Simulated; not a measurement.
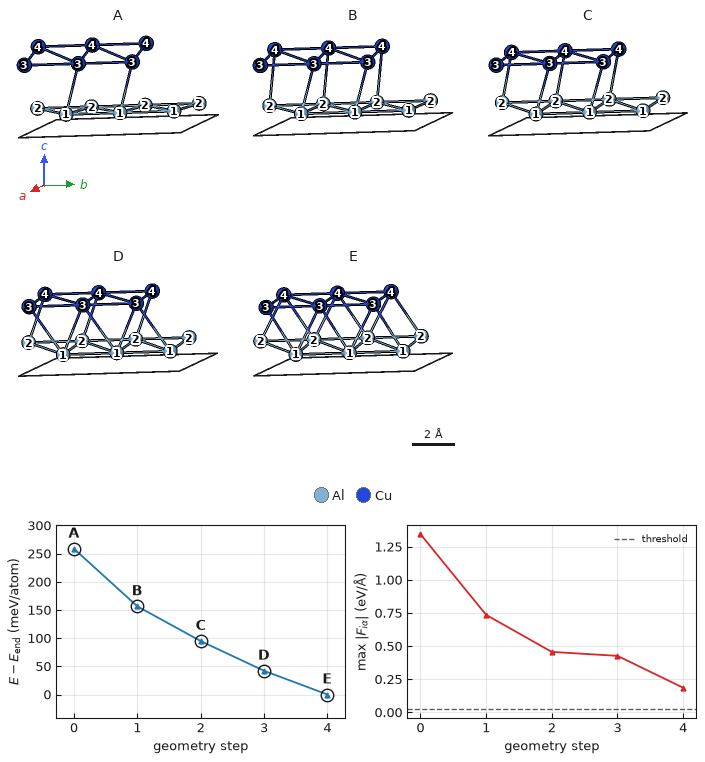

Frames of a relaxation of a free-standing layer of AlCu (a generated structure, set up in P1) (coarse preliminary run), marked on the history of the run. A ball-and-stick model of the 1 × 3 repeat of the cell, outlined in the plane, without the vacuum, seen slightly off an axis.

Level of theory: DFT PBE, scalar-relativistic, plane waves, PAW. (plane-wave cutoff 420 eV; k-point mesh 10 × 10 × 1; occupations gaussian; smearing width 0.2 eV; no spin polarisation; cell and atoms relaxed; force threshold 0.025 eV/Å; at most 60 steps)

Q: What happens along the run?

A: The run was cut off at its time limit before the relaxation converged, so the last structure is only a point on the way. The largest moves relative to the cell and the layer's centre, 0.72 Å, are those of Al2 and Cu4. Al2 goes at 55° to the normal (+c side). Largest moves by element: Al 0.72 Å, Cu 0.72 Å. In the plane the drawn cell goes a 5.323 → 5.251 Å (−1.4 %), b 7.878 → 7.831 Å (−0.6 %). Near-neighbour distances that change, for instance: Al2–Cu4 3.977 → 2.621 Å, Al2–Cu4 (another image) 3.013 → 2.482 Å, Al1–Cu3 3.158 → 2.703 Å, Cu3–Cu4 3.100 → 2.653 Å. New bonds form, among them: Al2–Cu4 (3.01 → 2.48 Å), Al2–Cu4 (3.98 → 2.62 Å). Among the angles between lasting bonds that change: Cu4–Cu3–Cu4 152.2° → 172.0°, Al1–Al2–Al1 132.2° → 118.0°, Al1–Cu3–Cu3 75.8° → 62.5°. The energy falls by 259 meV per atom in 4 geometry steps. Largest force component: 1.3 eV/Å at the start, 0.19 eV/Å at the end. Cost: 6.3 min on 1 thread of Arm Neoverse V1, with other jobs on the host, peak memory 0.7 GiB. From step 0 to 1: Al and Cu atoms move most (0.19 Å), energy −102 meV per atom. From step 1 to 2: Cu4 moves most (0.19 Å), energy −61.7 meV per atom. From step 2 to 3: Al and Cu atoms move most (0.20 Å), energy −52.8 meV per atom. From step 3 to 4: Cu4 moves most (0.20 Å), energy −42.1 meV per atom.
